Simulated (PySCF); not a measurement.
# One shape, several levels: C2H2O2 (glyoxal)

We compute a comparison of 6 runs (BLYP/aug-cc-pVDZ, CAM-B3LYP/aug-cc-pVDZ, PBE/aug-cc-pVDZ, TPSS/aug-cc-pVDZ, revPBE/aug-cc-pVDZ, CCSD(T)/aug-cc-pVDZ) of C2H2O2 (glyoxal). The job is set up through a Python script.

The results are computed with PySCF 2.14.0.

3 further runs of the same task are left out: 3 set aside as unsound or not needed.

**1. Starting point**

C2H2O2 has 6 atoms, charge 0, and is taken as a singlet. As SMILES, `O=CC=O`. The C2–H5 distance was set to 2.438 Å, away from the relaxed value. At this shape a bond of the SMILES string is far longer than usual.

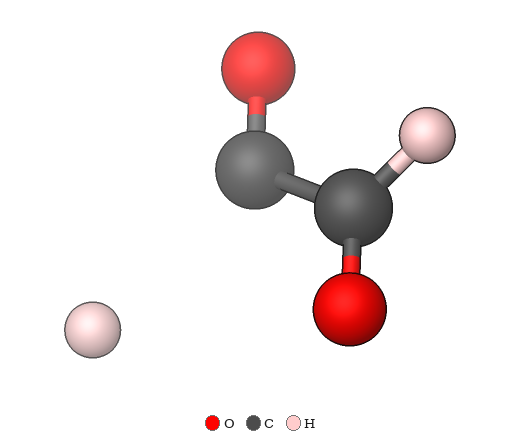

The structure, seen from a chosen angle (oxygen red, carbon dark grey, hydrogen pink).

**2. A single-point energy at BLYP/aug-cc-pVDZ (run 1)**

The input, job.py:

```python
from pyscf import gto, dft

mol = gto.Mole()
mol.atom = [
    ('O', (0.972757, -1.596726, -1.467238)),
    ('C', (0.356987, -0.972056, -0.652128)),
    ('C', (-0.689613, -1.632326, 0.228852)),
    ('O', (-1.303183, -1.008276, 1.046092)),
    ('H', (0.661710, 1.415330, -0.264310)),
    ('H', (-0.829713, -2.717036, 0.051032)),
]
mol.spin = 0
mol.max_memory = 1860
mol.basis = 'aug-cc-pvdz'
mol.verbose = 3
mol.build()

mf = dft.RKS(mol)
mf.xc = 'blyp'
mf.conv_tol = 1e-10
mf.grids.level = 5
mf.kernel()
if not mf.converged:
    mf = mf.newton().run(mf.mo_coeff, mf.mo_occ)

e_tot = mf.e_tot
print('E(%s) = %.9f' % ('BLYP', e_tot))
```

On the command line:

```
$ OMP_NUM_THREADS=1 python job.py
```

Output:

```text
converged SCF energy = -227.681950909623
E(BLYP) = -227.681950910
```

It took 22 s on 1 thread of Arm Neoverse V2, shared host; peak memory 0.57 GiB.

**3. A single-point energy at CAM-B3LYP/aug-cc-pVDZ (run 2)**

The input, input.py:

```python
from pyscf import gto, dft

system = gto.Mole()
system.atom = '''
O      1.838244    -3.017375    -2.772678
C      0.674608    -1.836920    -1.232343
C     -1.303180    -3.084649     0.432468
O     -2.462659    -1.905365     1.976827
H      1.250451     2.674586    -0.499474
H     -1.567930    -5.134454     0.096437
'''
system.charge = 0
system.spin = 0
system.max_memory = 1860
system.verbose = 4
system.unit = 'bohr'
system.basis = 'aug-cc-pvdz'
system.build()

mf = dft.RKS(system)
mf.xc = 'cam-b3lyp'
mf.conv_tol = 1e-10
mf.grids.level = 5
mf.kernel()
if not mf.converged:
    mf = mf.newton().run(mf.mo_coeff, mf.mo_occ)

e_final = mf.e_tot
print(f'total energy: {e_final:.8f} hartree')
```

On the command line:

```
$ OMP_NUM_THREADS=1 python input.py
```

Output:

```text
PySCF version 2.14.0

[... 78 lines left out ...]
converged SCF energy = -227.600518345431
total energy: -227.60051835 hartree
```

It took 29 s on 1 thread of Arm Neoverse V2, shared host; peak memory 0.57 GiB.

Runs 3 to 5 aren't shown in full; the table further down has their settings and results.

**4. The energy at CCSD(T)/aug-cc-pVDZ (run 6)**

The input, job.py:

```python
from pyscf import gto, scf, cc

molecule = gto.M(
    atom='''
O      1.838244    -3.017375    -2.772678
C      0.674608    -1.836920    -1.232343
C     -1.303180    -3.084649     0.432468
O     -2.462659    -1.905365     1.976827
H      1.250451     2.674586    -0.499474
H     -1.567930    -5.134454     0.096437
''',
    unit='bohr',
    basis='aug-cc-pvdz',
    max_memory=1860,
    verbose=3,
    charge=0,
)

hf = scf.RHF(molecule)
hf.conv_tol = 1e-10
hf.kernel()
if not hf.converged:
    hf = hf.newton().run(hf.mo_coeff, hf.mo_occ)

mycc = cc.CCSD(hf, frozen=4)
mycc.kernel()
e_t = mycc.ccsd_t()
e_tot = mycc.e_tot + e_t
print('E(%s) = %.9f' % ('CCSD(T)', e_tot))
```

On the command line:

```
$ OMP_NUM_THREADS=1 python job.py
```

Output:

```text
converged SCF energy = -226.427427701159
E(CCSD) = -227.1415943125864  E_corr = -0.7141666114277245
CCSD(T) correction = -0.041025162837735
E(CCSD(T)) = -227.182619475
```

Wall time 86 s (1 thread of Arm Neoverse V2, shared host); peak memory 0.86 GiB.

**5. Overview of the runs**

| run | level | integration grid | frozen core orbitals | energy (Eh) | dipole moment (D) of the reference | HOMO energy (eV) | LUMO energy (eV) | wall time |
| --- | --- | --- | --- | --- | --- | --- | --- | --- |
| 1 | BLYP/aug-cc-pVDZ | 5 | – | -227.681951 | 2.70 | -6.03 | -4.79 | 22 s |
| 2 | CAM-B3LYP/aug-cc-pVDZ | 5 | – | -227.600518 | 2.45 | -8.31 | -2.65 | 29 s |
| 3 | PBE/aug-cc-pVDZ | 5 | – | -227.471813 | 2.65 | -6.08 | -4.90 | 23 s |
| 4 | TPSS/aug-cc-pVDZ | 5 | – | -227.749563 | 2.80 | -6.18 | -4.77 | 57 s |
| 5 | revPBE/aug-cc-pVDZ | 5 | – | -227.664250 | 2.74 | -6.04 | -4.83 | 27 s |
| 6 | CCSD(T)/aug-cc-pVDZ | – | 4 | -227.182619 | 2.50 | -9.27 | -0.78 | 86 s |

**6. Summary of results**

```
                                          quantity          value
                               run 6: total energy  -227.18262 Eh
       run 6: dipole moment (Hartree–Fock density)         2.50 D
        run 6: HOMO energy (Hartree–Fock orbitals)       -9.27 eV
        run 6: LUMO energy (Hartree–Fock orbitals)       -0.78 eV
      run 6: HOMO–LUMO gap (Hartree–Fock orbitals)        8.49 eV
run 6: correlation energy (4 core orbitals frozen)     -755.2 mEh
                             run 6: (T) correction     -41.03 mEh
                              run 6: T1 diagnostic          0.024
```

In words: Over runs 1, 2, 3, 4, 5 the dipole moment (its size) runs from 2.45 D (CAM-B3LYP/aug-cc-pVDZ) to 2.80 D (TPSS/aug-cc-pVDZ). Over runs 1, 2, 3, 4, 5 the HOMO–LUMO gap runs from 1.18 eV (PBE/aug-cc-pVDZ) to 5.66 eV (CAM-B3LYP/aug-cc-pVDZ). Totals of different functionals can't be ranked against each other. In runs 1, 2, 3, 4, 5, 6 a closed-shell determinant meets a far-stretched bond, which it describes badly. All runs together took 4.1 min, the longest 86 s.
